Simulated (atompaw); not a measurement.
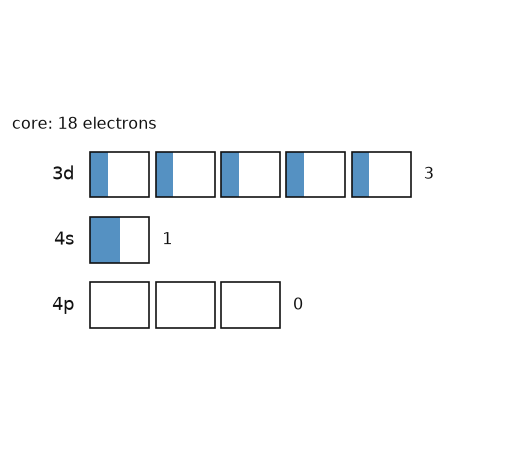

Figure 1. The valence shells of the reference configuration: a box for each of the 2l + 1 orbitals, shaded by the share of the shell that is filled, with the electron count at the right.

# Pseudopotential generation, with input and output: V

Vanadium (V, Z = 23), core [Ar], reference valence 3d3 4s1 4p0 (an ion of charge +1), valence charge 5. Level asked for: PAW (atompaw) potential, PBE, scalar-relativistic, made with atompaw 4.2.0.5.

**The input**
```
V 23
GGA-PBE scalarrelativistic loggrid 1500 logderivrange -3 5 201
4 4 3 0 0 0
4 0 1
4 1 0
3 2 3
0 0 0
c
c
c
v
c
c
v
v
2
2.45 2.10 1.95 1.30
y
-0.1
n
y
0.9
n
y
0.25
n
custom rrkj gramschmidtortho sinc
3 -0.5 troulliermartins
2.20
2.45
2.45
2.45
1.30
2.45
```

The lines that ask for output files, and the closing END, are left off the end of the input.

Hardware: 1 CPU thread, shared host.

Command:
```bash
atompaw < V.input > V.log
```

**Log**
```
 Completed calculations for V (AE)

 Exchange-correlation type: GGA, Perdew-Burke-Ernzerhof

 Radial integration grid is logarithmic
 r0 =   3.5730895E-04 h =   8.2181060E-03   n =      1500 rmax =   8.0000000E+01

 Scalar relativistic calculation

 AEatom converged in  29 iterations
   nz     =  23.00
   delta  =       9.029025845933E-16

 All Electron Orbital energies:
  n  l      occupancy      energy
  1  0      2.0000000E+00 -3.9486156E+02
  2  0      2.0000000E+00 -4.4846396E+01
  3  0      2.0000000E+00 -5.7207659E+00
  4  0      1.0000000E+00 -8.0118122E-01
  2  1      6.0000000E+00 -3.7535655E+01
  3  1      6.0000000E+00 -3.7962635E+00
  4  1      0.0000000E+00 -5.0232974E-01
  3  2      3.0000000E+00 -9.2849868E-01

 Total energy
   Total                    :    -1897.44195544472313

 ---
 Completed calculations for V (SC)

 Exchange-correlation type: GGA, Perdew-Burke-Ernzerhof

 Radial integration grid is logarithmic
 r0 =   3.5730895E-04 h =   8.2181060E-03   n =      1500 rmax =   8.0000000E+01

 Scalar relativistic calculation

 SCatom converged in   3 iterations
   nz     =  23.00
   delta  =       9.098630896865E-18

 Valence Electron Orbital energies:
  n  l      occupancy      energy
   4  0      1.0000000E+00 -8.0118122E-01
   4  1      0.0000000E+00 -5.0232974E-01
   3  2      3.0000000E+00 -9.2849869E-01

 Total energy
   Total                    :    -1897.44195544702575
   Valence                  :      -96.43905081691324

 PAW parameters:
       lmax =            2
         rc =    2.4532373930536986
        irc =         1076
   rc_shape =    2.1158558957481937
    rc_vloc =    1.9649827997578257
    rc_core =    1.3027609014154893
   Vloc: Norm-conserving Troullier-Martins with l= 3;e=  -5.0000E-01
   Projector type: RRKJ pseudization + Gram-Schmidt ortho.
   Sinc^2 compensation charge shape zeroed at   2.1159E+00

 Number of basis functions     6
 No.   n  nodes  l      Energy         Cp coeff         Occ
  1    4    3    0   -0.8011812E+00  0.1000000E+01  0.1000000E+01
  2  999    4    0   -0.1000000E+00  0.2188779E-01  0.0000000E+00
  3    4    2    1   -0.5023297E+00  0.1000000E+01  0.0000000E+00
  4  999    3    1    0.9000000E+00  0.3506850E-01  0.0000000E+00
  5    3    0    2   -0.9284987E+00  0.1000000E+01  0.3000000E+01
  6  999    1    2    0.2500000E+00  0.1532485E+01  0.0000000E+00

 Eigenvalues of overlap operator (in the basis of projectors):
    1       -6.78913994E-01
    2        6.38382144E-01
    3        1.51731029E+00
    4        1.71924754E+01
    5        3.04222372E+01
    6        8.61487136E+03

The overlap operator has at least one negative eigenvalue!
It might be not positive definite...
Program is stopping.
This probably means that your projectors are too similar
or that your PAW basis is incomplete.
Advice: try to change your input parameters (f.i. : reference energies).
```

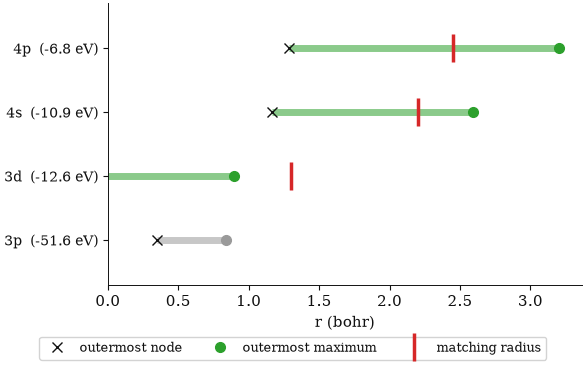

Figure 2. Outer shells of the all-electron reference atom: each bar runs from the outermost node (or the nucleus) to the outermost maximum of u(r); the tick is the radius chosen for the pseudo-wave. Shells without a tick have no pseudo-wave of their own. Levels, nodes and maxima are from ld1.x, scalar-relativistic.

- Radii against the shells: 3d: 1.30 bohr, outside the maximum; 4s: 2.20 bohr, between node and maximum; 4p: 2.45 bohr, between node and maximum.

**Outcome**

| quantity | value |
| --- | --- |
| outcome | ended with an error |
| wall time | 1.5 s |

**What went wrong**

The generator stopped with the message “atompaw: The overlap operator has at least one negative eigenvalue!”. In words: the overlap operator built from these waves and projectors is not positive definite.
